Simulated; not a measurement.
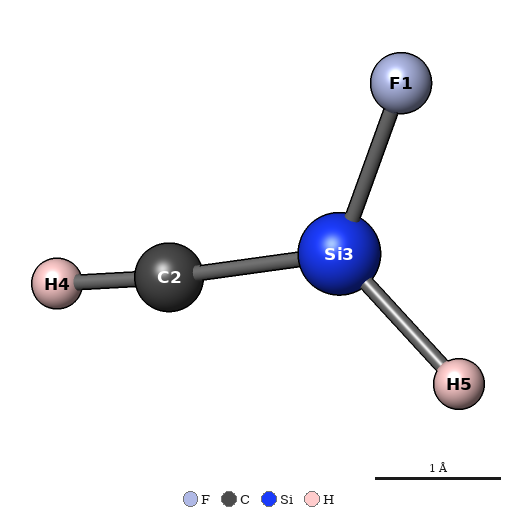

The view is orthographic, and the bar gives the scale. The species is neutral and a spin doublet. Computed geometry: PBE0-D4/def2-TZVP optimisation. No frequency run is at hand to confirm it as a minimum.

Reconstruct the coordinates (Å) as seen: x to the right, y up, z towards the viewer, origin at the mean of the atomic positions.

```xyz
5
CH2FSi
F    0.93   1.39   0.91
C   -0.93  -0.17  -0.63
Si   0.44   0.02   0.28
H   -1.83  -0.22  -1.21
H    1.40  -1.03   0.65
```

The PBE0-D4/def2-TZVP run behind this (5 atoms in its input) took 30 s on 2 threads of Arm Neoverse N1. The host was shared, so the time is rough. The program was a development build.
